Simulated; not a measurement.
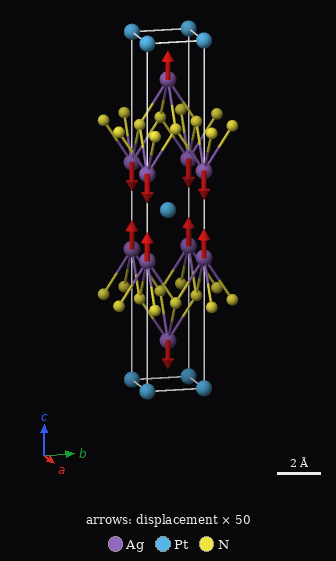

This is a relaxation of solid Ag2PtN2 (built on the Bi2SeO2-139 type type). The starting structure is drawn; red arrows show the displacements (the part carried along by the change of the cell is left out), 50 times their true length.

Style: ball-and-stick. Shown: the conventional cell (2 times the calculation's cell), slightly off an axis. Lengths and directions refer to the drawn axes.

Theory: DFT, r2SCAN+rVV10, plane waves, PAW. (plane-wave cutoff 500 eV; k-point mesh 12 × 12 × 12; occupations fermi dirac; smearing width 0.03 eV; no spin polarisation; cell and atoms relaxed; force threshold 0.01 eV/Å; at most 120 steps)

Which element moves most?

Answer. Silver: up to 0.028 Å, against 0.000 Å for nitrogen.

What happened in the run?

Answer. After 5 accepted moves (7 points after the start) the energy has fallen by 6.7 meV per atom. Largest force component: 0.13 eV/Å at the start, under 0.0001 eV/Å at the end. The pressure goes from 2.43 to −0.02 GPa. At 2 points the geometry stayed and the basis and grid were re-selected for the new cell (energy shift of 0.2 meV per atom at most each time). The largest moves relative to the cell, 0.028 Å, are those of Ag atoms. N and Pt stay in place. The volume changes by +1.5 %, with a = b 2.741 → 2.705 Å (−1.3 %), c 16.599 → 17.298 Å (+4.2 %). Near-neighbour distances that change, for instance: Ag–N 2.491 → 2.579 Å, Ag–Ag 2.741 → 2.705 Å, Pt–Pt 2.741 → 2.705 Å. Among the angles between lasting bonds that change: N–Ag–N 66.7° → 63.3°, Ag–N–Ag 66.7° → 63.3°, Ag–N–Ag 134.2° → 136.5°. The space group stays I4/mmm (No. 139). The run took 80 s on 2 threads of Intel(R) Xeon(R) 6975P-C (Granite Rapids), with other jobs on the host, peak memory 0.88 GiB.
